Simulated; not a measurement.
**LaBi: single-point calculation**

- system: LaBi (Fm-3m, 2 atoms in the cell)
- method: DFT, PBE, plane waves, PAW, no spin polarisation

The structure was built on a prototype by a generator; it need not be a known phase. Figures and captions count atoms from 1; the log counts them from 0 in places.

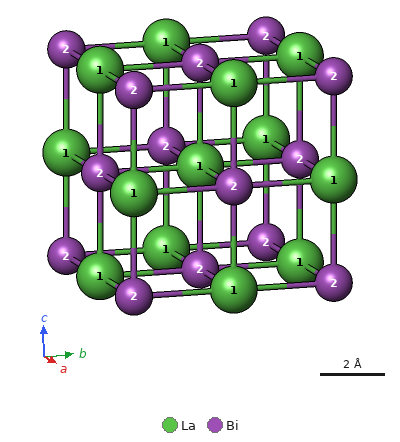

Figure 1. The structure (ball-and-stick view of the cell 4 times as large as that of the calculation, set on its symmetry axes, seen slightly off an axis; atoms are numbered from 1 in the order of the input). Near neighbours in the crystal (not all of them lie inside the picture): La has 6 Bi at 3.33 Å; Bi has 6 La at 3.33 Å.

Input file
```yaml
crystal:
  lattice:
    - [4.7098373152, 0.0, 0.0]
    - [-2.3549186576, 4.0788387627, 0.0]
    - [2.3549186576, 1.3596129209, 3.8455660646]
  atoms:
    - { symbol: La, position: [0.0, 0.5, 0.5] }
    - { symbol: Bi, position: [0.0, 0.0, 0.0] }
kpoints:
  mp_grid: { grid: [14, 14, 14] }
hamiltonian:
  xc: pbe
scf:
  occupations: { method: cold, width: 0.025 }
output:
  forces: true
  eigenvalues: true
  stress: true
accuracy: medium
```

Run on 2 threads of Arm Neoverse V1, 24 GiB of memory available, shared host.

Command:
```bash
dft run input.yaml --threads 2 --pin off --max-ram 5632MiB --backend cpu --events-out ev --progress --plain --runs-dir out
```

Output
```
Engine: dft, aarch64-unknown-linux-gnu
Pseudopotentials: kind: paw
Pseudopotential: La, paw, valence charge 11, recommended cutoff 420 eV (normal), La.paw
Pseudopotential: Bi, paw, valence charge 15, recommended cutoff 420 eV (normal), Bi.paw
Functional definition: PBE
  parameter kappa = 0.804
  parameter beta = 0.06672455060314922
  exchange = pbe_x(kappa = kappa, mu = beta*pi^2/3)
  correlation = pbe_c(beta = beta)
Crystal: 2 atoms, lattice volume = 73.876 Å³
Basis set: ecut = 420 eV, 1459 PW (Γ), exchange–correlation on 64×64×64 points (8 copies of the dense FFT grid, shifted against one another)
Bands: 17, of which v1, the nominal top of the filled ones, is band 13 counted from 1 (12 counted from 0)
Symmetry: 48 space group operations
Space group: Fm-3m (ITA 225), of the structure as read, at distance tolerance 4.2e-5 Å
k-points: 104 of 2744
Non-local potential: La, projectors of the file, l = 0: 3, l = 1: 2, l = 2: 2, l = 3: 3
Non-local potential: Bi, projectors of the file, l = 0: 2, l = 1: 2, l = 2: 2, l = 3: 2
PAW form: soft (Blöchl's): semilocal exchange-correlation on the pseudo side does not see the compensation charge
PAW one-centre angular grid: La, 590 points (default); XC on 64 Gauss nodes
PAW one-centre angular grid: Bi, 590 points (default); XC on 64 Gauss nodes
Initial density: superposition of atomic densities (neutral atoms: chi_scale 0, normalization atom), corrected by the library's trained network
Initial wavefunctions: pseudopotential atomic-orbital guess
Functional: x = pbe(κ = 0.804, μ = 0.2195149727645171), c = pbe(β = 0.06672455060314922)
SCF iter   1: F=—  HF=-18648.776360 eV  |F-HF|=—  |Δ(HF+E_count)|=         —  Δρ=1.17e-3  dr2=1.81e-3  ethr=1.77e-3  ⟨swp⟩=4.3  Hψ=7486  notcnv=0
preconditioner: auto → none  [insulator: Δε(μ)=0.052 eV  Ē_g=5.196 eV  σ=0.025 eV  W_gap=0.97  n_scr=14 (ndim 8)  ℏωp=12.2 eV  f_vac=0.000  D(μ)=0.20/eV (n_scr^D=0)  ε∞_Penn≈6.5]
SCF iter   2: F=—  HF=-18648.776876 eV  |F-HF|=—  |Δ(HF+E_count)|=   5.16e-4  S|Δr|=    0.00e0  Δρ=7.57e-4  dr2=9.44e-4  ethr=6.97e-6  ⟨swp⟩=3.1  Hψ=4868  notcnv=0  defer=1
SCF iter   3: F=—  HF=-18648.776658 eV  |F-HF|=—  |Δ(HF+E_count)|=   2.18e-4  S|Δr|=    0.00e0  Δρ=3.34e-4  dr2=6.42e-5  ethr=3.63e-6  ⟨swp⟩=2.9  Hψ=3512  notcnv=0  defer=1
SCF iter   4: F=—  HF=-18648.776738 eV  |F-HF|=—  |Δ(HF+E_count)|=   7.96e-5  S|Δr|=    0.00e0  Δρ=9.62e-5  dr2=1.73e-5  ethr=2.47e-7  ⟨swp⟩=2.4  Hψ=3081  notcnv=0  defer=1
SCF iter   5: F=—  HF=-18648.776732 eV  |F-HF|=—  |Δ(HF+E_count)|=   5.52e-6  S|Δr|=    0.00e0  Δρ=1.79e-5  dr2=2.94e-7  ethr=6.65e-8  ⟨swp⟩=2.0  Hψ=2459  notcnv=0  defer=1
SCF iter   6: F=-18648.776733 eV  HF=-18648.776733 eV  |F-HF|=5.65e-8  |Δ(HF+E_count)|=   1.57e-7  S|Δr|=    0.00e0  Δρ=6.95e-6  dr2=7.41e-8  ethr=3.85e-10  ⟨swp⟩=6.5  Hψ=8936  notcnv=0
SCF 1 converged in 6 iterations: F = -18648.776733 eV  dr2 = 7.41e-8
  greatest PAW one-centre occupation: 0.986 electrons in one spin orbital (limit 2), on the Bi atom at site 1 (counted from 0), in its partial waves of l = 2
SCF converged after 6 iterations
Stability not checked: this state was not tested for a lower state beside it, because cold or Methfessel-Paxton smearing, or corrected tetrahedra, fill the levels in a way that the test cannot read (fill_not_monotonic; see scf.lower_state_search)
Free energy (F): -18648.776733 eV
Harris-Foulkes:  -18648.776733 eV  (|F-HF|=5.65e-8)
Internal energy: -18648.776753 eV  (E = F + TS)
E sigma→0 (E₀):  -18648.776739 eV
Entropy (-TS):   0.000021 eV (0.010 meV/atom)
Fermi energy:    9.796004 eV
Step filling:    the computed levels leave a gap of 0.0519 eV = 2.1 smearing widths at the electron count; against every level under it full and every level over it empty, smearing changes F+E_penalty+E_count by +0.024 meV and its σ→0 estimate by +0.017 meV
--- Per-component energies (eV) ---
  E_band       = -156.523388
  E_kinetic    = 494.583322
  E_local      = -1982.899243  (includes V_loc(G=0)·N_el)
  E_nonlocal   = 653.342429
  E_hartree    = 659.893411
  E_xc         = -289.461004
  E_vxc        = -290.574558  (∫ρ·V_xc dr)
  E_paw        = -16080.757289  (= ΣΔE_a)
  E_vpaw       = -350.754392  (= ΣTr[D̂ρ^β])
  E_aug_tail   = -0.000435  (compensation charges beyond the density's cutoff)
  E_ewald      = -2103.477943
  E_smearing   = 0.000021  (= −TS)
  E_closure    = -0.000000  (closes the sum)
  Σ components = -18648.776733   (vs F -18648.776733, Δ=0.00e0)
--- Forces (eV/Å), atoms counted from 1 ---
  atom   1  La     0.00000000     0.00000000     0.00000000
  atom   2  Bi    -0.00000000     0.00000000     0.00000000
  max |Σ_I F_I| component: 1.97e-31 eV/Å
--- Stress (GPa, compression-positive) ---
        0.003978       0.000000       0.000000
        0.000000       0.003978       0.000000
       -0.000000       0.000000       0.003978
  P = ⅓ Tr σ = 0.0040 GPa (0.040 kbar)
--- Band table (eV; the first three rows and the last of 104) ---
  k-point 0: bands = ["-23.1098", "-11.9179", "-11.9179", "-11.8721", "-11.8721", "-11.8721", "-6.7332", "-6.7332", "-6.7332", "-0.6138", "9.9506", "9.9506", "9.9506", "10.9600", "10.9600", "10.9600", "11.3677"]
  k-point 1: bands = ["-23.1092", "-11.9186", "-11.9186", "-11.8720", "-11.8718", "-11.8718", "-6.7482", "-6.7318", "-6.7318", "-0.5713", "9.5940", "9.7742", "9.7742", "10.9591", "11.0128", "11.0128", "11.4271"]
  k-point 2: bands = ["-23.1074", "-11.9207", "-11.9207", "-11.8720", "-11.8712", "-11.8712", "-6.7895", "-6.7278", "-6.7278", "-0.4510", "8.8877", "9.3956", "9.3956", "10.9394", "11.1331", "11.1331", "11.5227"]
  k-point 103: bands = ["-23.0944", "-11.9251", "-11.9095", "-11.8707", "-11.8678", "-11.8624", "-6.8719", "-6.8476", "-6.8055", "-0.0119", "8.0665", "8.2352", "8.3893", "11.0841", "11.3425", "11.5391", "11.5503"]
```

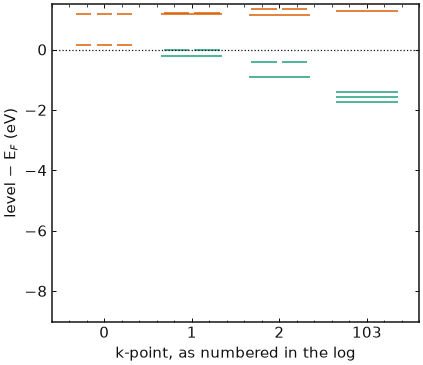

Figure 2. Kohn–Sham levels near the Fermi level (dotted) at the few k-points that the log prints; levels within 0.02 eV of each other stand side by side. The system is metallic on the full mesh.

Summary

- outcome: converged
- space group (tolerance 0.01 Å): Fm-3m (225)
- electrons treated: 26
- free energy: −18648.7767 eV
- Fermi energy: 9.796 eV
- gap on the k-point mesh: none (metallic)
- pressure: 0.00 GPa
- largest force (length of the vector): under 0.001 eV/Å
- wall time: 3.8 s (CPU time 7.4 s)
- peak memory: 0.43 GiB

Settings chosen away from the usual ones: accuracy set to medium; kpoints.mp_grid.grid set to [14, 14, 14] (from [9, 9, 9]); scf.occupations.method set to cold (from gaussian); scf.occupations.width set to 0.025 (from 0.1); basis.ecutwfc removed. Spin–orbit coupling is left out, which matters for Bi.
